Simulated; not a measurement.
Input

```
crystal:
  periodic: [false, false, false]
  atoms:
    - {symbol: N, position_ang: [-0.216978, 1.370202, 0.334829]}
    - {symbol: P, position_ang: [-0.149713, -0.277285, 0.616463]}
    - {symbol: O, position_ang: [1.261308, -0.784247, -0.082947]}
    - {symbol: S, position_ang: [-1.487353, -0.731191, -0.972010]}
    - {symbol: H, position_ang: [-0.024443, 1.733903, -0.588332]}
    - {symbol: H, position_ang: [0.121396, 1.963702, 1.075121]}
    - {symbol: H, position_ang: [1.767984, -1.294177, 0.556337]}
    - {symbol: H, position_ang: [-1.180101, -2.038005, -0.995161]}
basis:
  gaussian: {orbitals: def2-TZVPP}
hamiltonian: {xc: pbe0, dispersion: d4}
output: {orbitals: {seedname: orbitals}}
```

Run with:

```sh
dft run in.yaml --threads 2 --pin off --events-out ev --progress --plain --max-ram 4352MiB
```

Geometry: PBE0-D4/def2-TZVP.

Computed with RKS PBE0-D4/def2-TZVPP.

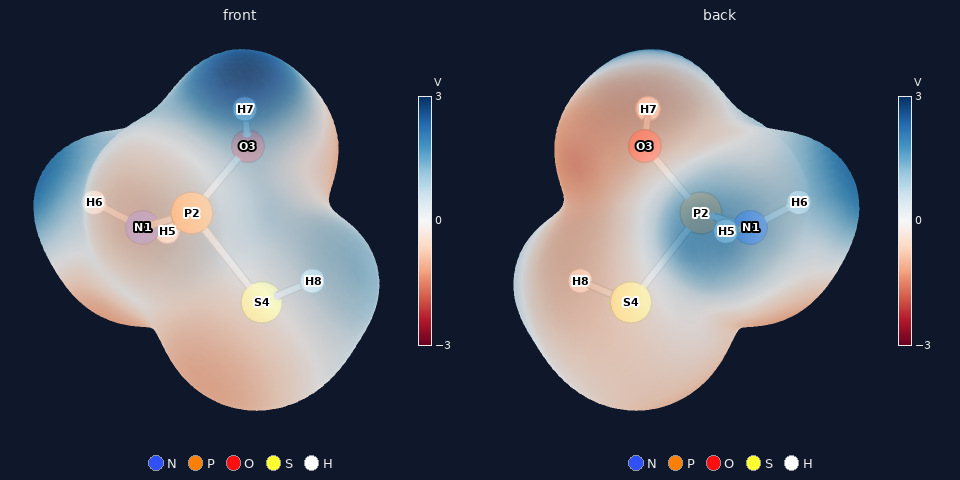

H$_{4}$NOPS (SMILES NP(O)S). The electrostatic potential painted on the density surface at 0.002 e/bohr³, seen from the front and from behind; the colour scale runs from red (negative) to blue (positive).

Where is the surface potential most negative and most positive?

The most negative region (about −1.4 V) lies over O3, the most positive (about +2.7 V) over H7. O3 is a likely acceptor of a hydrogen bond.

Time and hardware: the PBE0-D4/def2-TZVPP single point behind this (8 atoms in its input) took 3.7 s (wall time) on 2 threads of Arm Neoverse V1. The host was shared, and the program was a development build.
